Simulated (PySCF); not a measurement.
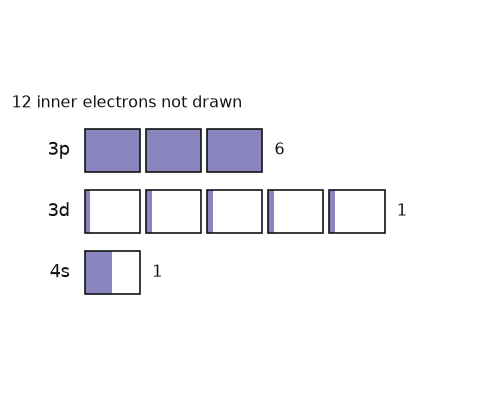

Figure 1. The outer shells of the nominal configuration: a box for each of the 2l + 1 orbitals, shaded by the share of the shell that is filled, with the electron count at the right.

## Atomic calculation, with input and output: Ti²⁺

- system: Ti²⁺, configuration 1s2 2s2 2p6 3s2 3p6 3d1 4s1, multiplicity 1.
- method: unrestricted HF, aug-cc-pVTZ plus 1 even-tempered diffuse shell per l, non-relativistic, point nucleus (PySCF)

### The input
```python
from pyscf import gto, scf, dft, mp, cc
import basis_set_exchange as bse
mol = gto.M(atom="Ti 0 0 0", charge=2, spin=0, symmetry="D2h",
            basis=gto.basis.parse(bse.get_basis("aug-cc-pVTZ", elements=["Ti"], fmt="nwchem", augment_diffuse=1)))
mf = scf.UHF(mol)
mf.irrep_nelec = {'Ag': (3, 4), 'B1g': (1, 0), 'B1u': (2, 2), 'B2u': (2, 2), 'B3u': (2, 2)}
mf.kernel()
```

The script is an equivalent of what the driver set up; the driver started from orbitals of its own, so the log can be shorter than this script's would be, and it computed the properties (radii, ⟨L²⟩, response) afterwards. It held the occupations shell by shell, which the script's counts by irreducible representation don't always enforce.

Hardware: 1 CPU thread, shared host.

### Output (extracts)
```
damping factor = 0
level_shift factor = 0
DIIS = <class 'pyscf.scf.diis.CDIIS'>
diis_start_cycle = 1
diis_space = 10
diis_damp = 0
SCF conv_tol = 1e-09
SCF conv_tol_grad = None
number electrons alpha = 10  beta = 10
cycle= 1 E= -847.551233599265  delta_E= -0.00497  |g|= 0.0252  |ddm|= 0.056
cycle= 2 E= -847.551626711572  delta_E= -0.000393  |g|= 0.00854  |ddm|= 0.0335
cycle= 3 E= -847.55220403735  delta_E= -0.000577  |g|= 0.0112  |ddm|= 0.0464
cycle= 4 E= -847.551454223868  delta_E= 0.00075  |g|= 0.00454  |ddm|= 0.0702
cycle= 5 E= -847.551315587958  delta_E= 0.000139  |g|= 0.000581  |ddm|= 0.0489
cycle= 6 E= -847.551315422757  delta_E= 1.65e-07  |g|= 0.00025  |ddm|= 0.00781
cycle= 7 E= -847.551315407511  delta_E= 1.52e-08  |g|= 5.59e-05  |ddm|= 0.0042
cycle= 8 E= -847.551315408281  delta_E= -7.7e-10  |g|= 4.94e-06  |ddm|= 0.000649
converged SCF energy = -847.551315408281  <S^2> = 1.00209  2S+1 = 2.2379365
```

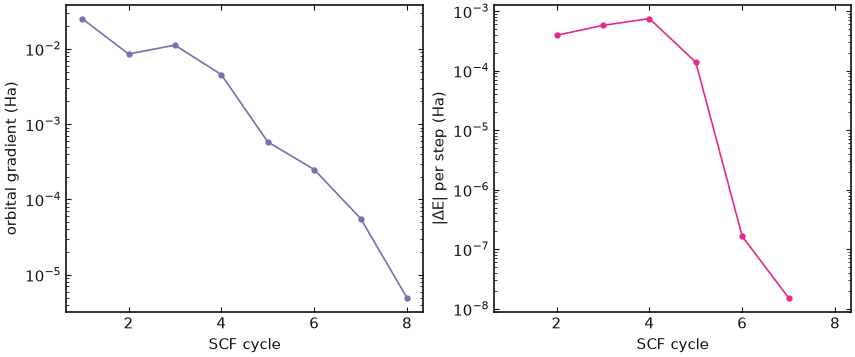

Figure 2. Convergence: orbital gradient and change of the energy from step to step (the smallest changes aren't drawn) against the SCF cycle. The residual falls almost steadily, with no more than small rises or pauses. It goes from 0.025 to 4.9×10⁻⁶ in 8 steps.

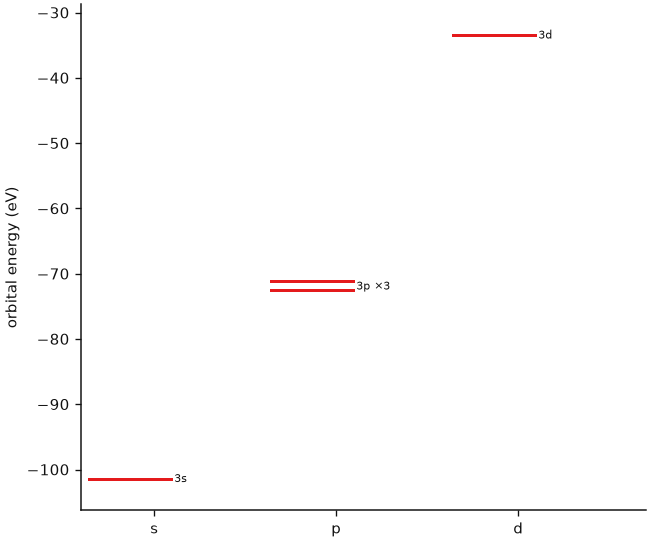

Figure 3. Orbital energies of the mean field, from the top down to −101.5 eV, by angular momentum; ×n counts the orbitals under one label. The highest filled orbital is 4s at −21.7 eV, the lowest empty one d at −15.8 eV.

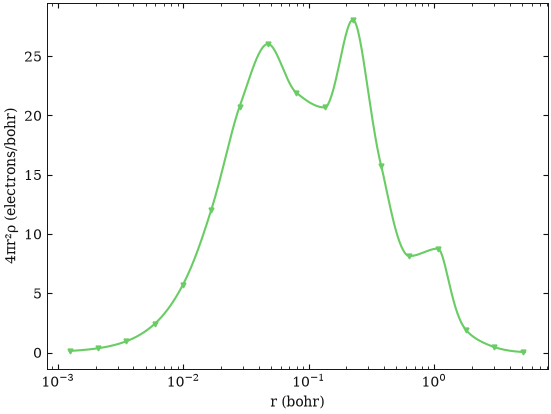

Figure 4. Spherically averaged radial density 4πr²ρ of the mean field; markers are the stored points, which are sparse, and the line is a monotone interpolation between them. The largest stored value is 28.1 electrons/bohr at r = 0.23 bohr. Root-mean-square radii of the shells: 2p 0.321, 2s 0.353, 3s 1.07, 3p 1.15, 3d 1.40, 4s 3.09 bohr.

### Results in brief

- outcome: converged
- total energy: −847.551315 hartree
- kinetic energy: 847.614238 hartree
- −E/T (1 by the virial theorem at the basis-set limit): 0.9999
- ⟨S²⟩: 1.002
- ⟨L²⟩: 6.02
- SCF iterations: 8
- CPU time: 3.2 s (integrals apart)

### Notes

This is not the ground configuration of the species. ⟨S²⟩ is 1.00 where a pure state of this multiplicity has 0.00, so the determinant is spin-contaminated.
